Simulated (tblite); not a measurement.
Geometry relaxation, with input and output: C$_{3}$H$_{11}$F$_{3}$O$_{2}$Si$_{3}$ (part 1 of 2)

System: C$_{3}$H$_{11}$F$_{3}$O$_{2}$Si$_{3}$.
Method: GFN2-xTB geometry optimisation, gas phase (tblite 0.8.0).

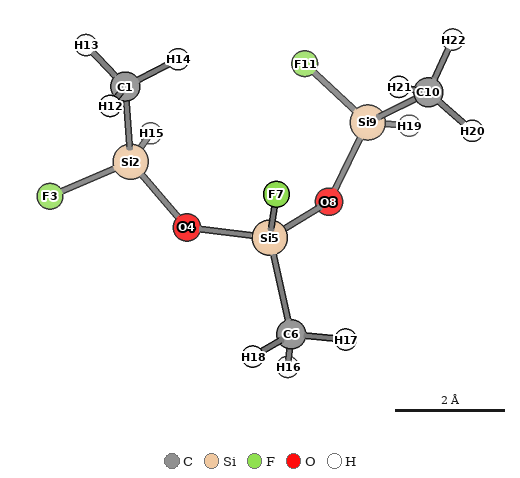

Figure 1. The structure as given in the input (ball-and-stick view, seen at a tilt; atoms are numbered from 1 in the order of the input). Bond lengths as drawn: C–H 1.08 to 1.10 Å, C–Si 1.85 to 1.86 Å, F–Si 1.60 to 1.62 Å, H–Si 1.49 Å and O–Si 1.63 to 1.65 Å.

## Results in brief

```csv
quantity,value
outcome,converged
total energy,−1087.5138 eV
hardware,"1 CPU thread, shared host"
wall time,3.5 s
peak memory,0.24 GiB
```

## The input
```
{"job": {"xc": "GFN2-xTB", "basis": "xTB", "kind": "relax"}, "charge": 0, "multiplicity": 1}
C      2.189000    -0.002200     2.093700
Si     1.574100    -1.576600     1.348900
F      2.773300    -2.661300     1.474900
O      1.155200    -1.469900    -0.242300
Si     0.287100    -0.502900    -1.231500
C      0.431100    -1.015200    -3.016600
F      0.905400     0.979300    -1.129500
O     -1.281300    -0.404300    -0.746200
Si    -2.200300     0.506600     0.272900
C     -2.358400     2.276800    -0.227700
F     -1.518700     0.452200     1.717800
H      3.040500     0.385900     1.548100
H      2.479000    -0.139100     3.146400
H      1.406300     0.768900     2.075100
H      0.419700    -2.094500     2.128100
H      0.026600    -2.017400    -3.155800
H     -0.108000    -0.324000    -3.664600
H      1.481100    -1.028800    -3.334100
H     -3.552500    -0.098100     0.379300
H     -2.810200     2.372200    -1.213900
H     -1.377600     2.769800    -0.270900
H     -2.972000     2.841900     0.477900
```

The first line tells a small driver script what to run in tblite; the rest is the geometry in Å.

Command:
```bash
OMP_NUM_THREADS=1 python <driver script> task.json out
```

## Output
```
step      E/eV     max force
  0   -1087.21492    1.341
  1   -1087.29993    0.473
  2   -1087.32323    0.396
  3   -1087.35093    0.520
  4   -1087.38087    0.593
  5   -1087.40934    0.417
  6   -1087.42419    0.254
  7   -1087.43521    0.229
  8   -1087.44327    0.242
  9   -1087.44872    0.155
 10   -1087.45306    0.138
 11   -1087.45682    0.132
 12   -1087.46003    0.164
 13   -1087.46235    0.110
 14   -1087.46389    0.082
 15   -1087.46535    0.090
 16   -1087.46707    0.136
 17   -1087.46867    0.128
 18   -1087.46978    0.069
 19   -1087.47062    0.073
 20   -1087.47162    0.077
 21   -1087.47286    0.101
 22   -1087.47385    0.075
 23   -1087.47429    0.035
 24   -1087.47429    0.035
 25   -1087.47441    0.030
 26   -1087.47482    0.036
 27   -1087.47497    0.041
 28   -1087.47533    0.037
 29   -1087.47554    0.039
 30   -1087.47579    0.037
 31   -1087.47605    0.045
 32   -1087.47641    0.047
 33   -1087.47685    0.047
 34   -1087.47733    0.057
 35   -1087.47774    0.051
 36   -1087.47809    0.041
 37   -1087.47853    0.047
 38   -1087.47920    0.064
 39   -1087.48019    0.082
 40   -1087.48133    0.087
 41   -1087.48236    0.071
 42   -1087.48327    0.083
 43   -1087.48427    0.095
 44   -1087.48547    0.092
 45   -1087.48661    0.087
 46   -1087.48745    0.066
 47   -1087.48817    0.088
 48   -1087.48908    0.100
 49   -1087.49040    0.106
 50   -1087.49202    0.105
 51   -1087.49344    0.065
 52   -1087.49429    0.045
 53   -1087.49474    0.046
 54   -1087.49510    0.046
 55   -1087.49548    0.037
 56   -1087.49587    0.040
 57   -1087.49617    0.045
 58   -1087.49637    0.050
 59   -1087.49652    0.041
 60   -1087.49671    0.028
 61   -1087.49688    0.025
 62   -1087.49706    0.023
 63   -1087.49717    0.023
 64   -1087.49725    0.021
 65   -1087.49733    0.022
 66   -1087.49743    0.021
 67   -1087.49751    0.017
 68   -1087.49756    0.015
 69   -1087.49760    0.017
 70   -1087.49767    0.019
 71   -1087.49776    0.023
 72   -1087.49784    0.019
 73   -1087.49790    0.014
 74   -1087.49795    0.016
 75   -1087.49801    0.018
 76   -1087.49807    0.020
 77   -1087.49812    0.013
 78   -1087.49815    0.010
 79   -1087.49817    0.009
 80   -1087.49819    0.010
 81   -1087.49821    0.011
 82   -1087.49823    0.009
 83   -1087.49824    0.009
 84   -1087.49826    0.010
 85   -1087.49828    0.012
 86   -1087.49830    0.011
 87   -1087.49833    0.012
 88   -1087.49835    0.011
 89   -1087.49838    0.011
 90   -1087.49841    0.014
 91   -1087.49845    0.014
 92   -1087.49848    0.014
 93   -1087.49852    0.015
 94   -1087.49857    0.019
 95   -1087.49865    0.025
 96   -1087.49876    0.024
 97   -1087.49885    0.021
 98   -1087.49891    0.019
 99   -1087.49895    0.015
100   -1087.49902    0.020
101   -1087.49909    0.019
102   -1087.49917    0.017
103   -1087.49921    0.016
104   -1087.49926    0.017
105   -1087.49931    0.021
106   -1087.49938    0.016
107   -1087.49943    0.016
108   -1087.49947    0.016
109   -1087.49951    0.018
110   -1087.49957    0.022
111   -1087.49965    0.020
112   -1087.49971    0.012
113   -1087.49974    0.009
114   -1087.49976    0.012
115   -1087.49978    0.012
116   -1087.49981    0.010
117   -1087.49983    0.009
118   -1087.49985    0.009
119   -1087.49986    0.011
120   -1087.49988    0.012
121   -1087.49990    0.010
122   -1087.49992    0.008
123   -1087.49993    0.007
124   -1087.49994    0.007
125   -1087.49996    0.009
126   -1087.49999    0.011
127   -1087.50001    0.012
128   -1087.50003    0.011
129   -1087.50005    0.009
130   -1087.50007    0.008
131   -1087.50010    0.010
132   -1087.50014    0.013
133   -1087.50018    0.014
134   -1087.50023    0.013
135   -1087.50027    0.013
136   -1087.50031    0.014
137   -1087.50035    0.014
138   -1087.50039    0.016
139   -1087.50045    0.019
140   -1087.50051    0.025
141   -1087.50058    0.025
142   -1087.50063    0.021
143   -1087.50069    0.019
144   -1087.50075    0.018
145   -1087.50084    0.017
146   -1087.50089    0.015
147   -1087.50094    0.015
148   -1087.50098    0.014
149   -1087.50103    0.013
150   -1087.50107    0.015
151   -1087.50112    0.016
152   -1087.50118    0.015
153   -1087.50124    0.015
154   -1087.50131    0.015
155   -1087.50138    0.018
156   -1087.50142    0.018
157   -1087.50145    0.017
158   -1087.50149    0.013
159   -1087.50153    0.010
160   -1087.50156    0.011
161   -1087.50159    0.013
162   -1087.50162    0.013
163   -1087.50166    0.015
164   -1087.50171    0.016
165   -1087.50175    0.013
166   -1087.50179    0.014
167   -1087.50182    0.016
168   -1087.50186    0.014
169   -1087.50191    0.015
170   -1087.50195    0.014
171   -1087.50199    0.012
172   -1087.50202    0.017
173   -1087.50206    0.014
174   -1087.50212    0.013
175   -1087.50220    0.015
176   -1087.50223    0.015
177   -1087.50231    0.017
178   -1087.50239    0.020
179   -1087.50250    0.018
180   -1087.50258    0.021
181   -1087.50265    0.021
182   -1087.50271    0.026
183   -1087.50282    0.019
184   -1087.50301    0.017
185   -1087.50310    0.017
186   -1087.50318    0.020
187   -1087.50326    0.016
188   -1087.50333    0.014
189   -1087.50339    0.016
190   -1087.50343    0.015
191   -1087.50348    0.016
192   -1087.50352    0.015
193   -1087.50355    0.010
194   -1087.50357    0.011
195   -1087.50360    0.011
196   -1087.50363    0.010
197   -1087.50367    0.013
198   -1087.50371    0.016
199   -1087.50377    0.024
200   -1087.50385    0.025
201   -1087.50397    0.025
202   -1087.50411    0.034
203   -1087.50428    0.035
204   -1087.50445    0.035
205   -1087.50460    0.035
206   -1087.50478    0.033
207   -1087.50503    0.038
208   -1087.50533    0.044
209   -1087.50570    0.040
210   -1087.50602    0.028
211   -1087.50618    0.035
212   -1087.50634    0.027
213   -1087.50646    0.022
214   -1087.50671    0.025
215   -1087.50686    0.029
216   -1087.50712    0.033
217   -1087.50733    0.027
218   -1087.50751    0.023
219   -1087.50763    0.021
220   -1087.50776    0.033
221   -1087.50788    0.034
222   -1087.50798    0.025
223   -1087.50806    0.021
224   -1087.50815    0.019
225   -1087.50823    0.022
226   -1087.50835    0.023
227   -1087.50846    0.019
228   -1087.50855    0.018
229   -1087.50864    0.020
230   -1087.50873    0.022
231   -1087.50882    0.028
232   -1087.50894    0.029
233   -1087.50909    0.030
234   -1087.50925    0.035
235   -1087.50943    0.035
236   -1087.50962    0.024
237   -1087.50977    0.021
238   -1087.50993    0.031
239   -1087.51026    0.045
240   -1087.51061    0.053
241   -1087.51079    0.062
242   -1087.51107    0.037
243   -1087.51126    0.026
244   -1087.51145    0.021
245   -1087.51164    0.023
246   -1087.51180    0.022
247   -1087.51194    0.021
248   -1087.51206    0.024
249   -1087.51220    0.020
250   -1087.51231    0.020
251   -1087.51240    0.018
252   -1087.51247    0.015
253   -1087.51253    0.016
254   -1087.51258    0.016
255   -1087.51263    0.014
256   -1087.51266    0.015
257   -1087.51270    0.017
258   -1087.51274    0.015
259   -1087.51279    0.019
260   -1087.51282    0.014
261   -1087.51285    0.013
262   -1087.51287    0.012
263   -1087.51289    0.010
264   -1087.51292    0.011
265   -1087.51295    0.013
266   -1087.51298    0.014
267   -1087.51302    0.019
268   -1087.51306    0.023
269   -1087.51311    0.021
270   -1087.51317    0.022
271   -1087.51323    0.022
272   -1087.51329    0.018
273   -1087.51335    0.016
274   -1087.51340    0.017
275   -1087.51344    0.017
276   -1087.51347    0.014
277   -1087.51350    0.014
278   -1087.51353    0.011
279   -1087.51357    0.015
280   -1087.51360    0.017
281   -1087.51363    0.014
282   -1087.51365    0.009
283   -1087.51366    0.010
284   -1087.51368    0.009
285   -1087.51369    0.007
286   -1087.51370    0.007
287   -1087.51371    0.009
288   -1087.51372    0.008
289   -1087.51373    0.009
290   -1087.51374    0.006
291   -1087.51374    0.005
292   -1087.51375    0.006
293   -1087.51376    0.005
294   -1087.51377    0.005
295   -1087.51378    0.005
296   -1087.51378    0.005
297   -1087.51379    0.006
298   -1087.51379    0.005
299   -1087.51380    0.005
300   -1087.51380    0.004
```

## Trajectory as extended XYZ (Å, eV, eV/Å), 12 frames, from step=0 to step=300
```
22
Properties=species:S:1:pos:R:3:forces:R:3 step=0 energy=-1087.21492
C     2.1890   -0.0022    2.0937   -0.0200   0.9410   0.5840
Si    1.5741   -1.5766    1.3489   -0.8290  -0.9080  -0.0130
F     2.7733   -2.6613    1.4749   -0.3830   0.1880  -0.3410
O     1.1552   -1.4699   -0.2423   -0.1480   0.4030   0.2270
Si    0.2871   -0.5029   -1.2315   -0.3360  -0.3820   0.6390
C     0.4311   -1.0152   -3.0166    0.1640  -0.3050  -0.3300
F     0.9054    0.9793   -1.1295    0.0340   0.1410   0.1990
O    -1.2813   -0.4043   -0.7462    0.4320   0.4180   0.3100
Si   -2.2003    0.5066    0.2729   -0.5130  -1.1840  -0.3640
C    -2.3584    2.2768   -0.2277    0.2740   1.0890  -0.2780
F    -1.5187    0.4522    1.7178    0.1870  -0.1060   0.3120
H     3.0405    0.3859    1.5481    0.1630   0.1390   0.0290
H     2.4790   -0.1391    3.1464   -0.0490   0.0570  -0.4680
H     1.4063    0.7689    2.0751    0.3000  -0.2290   0.0100
H     0.4197   -2.0945    2.1281    0.4210  -0.0230  -0.4470
H     0.0266   -2.0174   -3.1558    0.0650   0.1740  -0.1440
H    -0.1080   -0.3240   -3.6646    0.0790  -0.1720   0.1020
H     1.4811   -1.0288   -3.3341   -0.3850  -0.0020   0.1160
H    -3.5525   -0.0981    0.3793    0.6810  -0.1030  -0.0660
H    -2.8102    2.3722   -1.2139    0.0310   0.0610   0.1010
H    -1.3776    2.7698   -0.2709   -0.2700  -0.0790  -0.0220
H    -2.9720    2.8419    0.4779    0.1020  -0.1160  -0.1550
22
Properties=species:S:1:pos:R:3:forces:R:3 step=27 energy=-1087.47497
C     2.1741    0.0384    2.1130   -0.0080  -0.0170  -0.0050
Si    1.4881   -1.5614    1.3884   -0.0130  -0.0180  -0.0150
F     2.6677   -2.6556    1.2952   -0.0120   0.0020   0.0020
O     1.0996   -1.3807   -0.1822    0.0070   0.0130  -0.0010
Si    0.3053   -0.4480   -1.2194    0.0160   0.0020  -0.0020
C     0.4217   -1.0510   -2.9909    0.0000  -0.0040   0.0110
F     0.9526    1.0271   -1.0892    0.0020  -0.0070  -0.0120
O    -1.2317   -0.2941   -0.7501    0.0160   0.0070  -0.0130
Si   -2.2085    0.4947    0.2735    0.0030  -0.0260   0.0040
C    -2.3458    2.3061   -0.2300   -0.0080   0.0140   0.0020
F    -1.5353    0.4366    1.7397    0.0080  -0.0160   0.0050
H     3.0254    0.3847    1.5299   -0.0010   0.0190   0.0050
H     2.5041   -0.0884    3.1393    0.0020  -0.0020   0.0090
H     1.4230    0.8221    2.0981    0.0000   0.0090   0.0100
H     0.3884   -2.2160    2.0718    0.0140   0.0080  -0.0160
H     0.0081   -2.0457   -3.1117    0.0010  -0.0060   0.0080
H    -0.1180   -0.3811   -3.6524    0.0060  -0.0140  -0.0060
H     1.4567   -1.0784   -3.3141   -0.0030  -0.0120  -0.0020
H    -3.3909   -0.3393    0.3392   -0.0080   0.0070   0.0050
H    -2.7925    2.4112   -1.2134   -0.0180   0.0080  -0.0230
H    -1.3569    2.7575   -0.2722    0.0180   0.0200   0.0010
H    -2.9456    2.8807    0.4675   -0.0220   0.0120   0.0320
22
Properties=species:S:1:pos:R:3:forces:R:3 step=54 energy=-1087.49510
C     2.1223    0.0373    2.1927    0.0100   0.0030   0.0060
Si    1.4643   -1.5089    1.3393   -0.0130  -0.0100  -0.0290
F     2.6273   -2.6212    1.2520    0.0110   0.0040   0.0230
O     1.1783   -1.2404   -0.2376   -0.0180   0.0400  -0.0130
Si    0.3929   -0.3789   -1.3402   -0.0100   0.0120  -0.0200
C     0.4472   -1.2219   -3.0159   -0.0040   0.0010   0.0180
F     1.0897    1.0758   -1.3742    0.0230  -0.0200  -0.0020
O    -1.1253   -0.0974   -0.8668    0.0100   0.0040  -0.0170
Si   -2.1283    0.5462    0.2270    0.0060  -0.0270  -0.0190
C    -2.4198    2.3833   -0.0933   -0.0010  -0.0150   0.0000
F    -1.4376    0.3877    1.6789   -0.0050   0.0090  -0.0180
H     2.9268    0.4811    1.6103    0.0190   0.0200  -0.0060
H     2.5119   -0.1856    3.1807    0.0120  -0.0110   0.0280
H     1.3461    0.7872    2.3060   -0.0260  -0.0030  -0.0090
H     0.3190   -2.1847    1.9149   -0.0090  -0.0110   0.0180
H    -0.0104   -2.2046   -2.9747   -0.0030   0.0020  -0.0220
H    -0.0729   -0.6396   -3.7695    0.0030  -0.0040   0.0210
H     1.4746   -1.3493   -3.3412   -0.0150   0.0040   0.0030
H    -3.2722   -0.3457    0.2265   -0.0040   0.0010   0.0260
H    -2.9402    2.5415   -1.0330    0.0000   0.0050  -0.0080
H    -1.4811    2.9310   -0.1449    0.0080  -0.0140   0.0110
H    -3.0231    2.8266    0.6932    0.0040   0.0110   0.0100
```

Hardware used: one thread of Arm Neoverse V1. The machine was shared with other jobs.
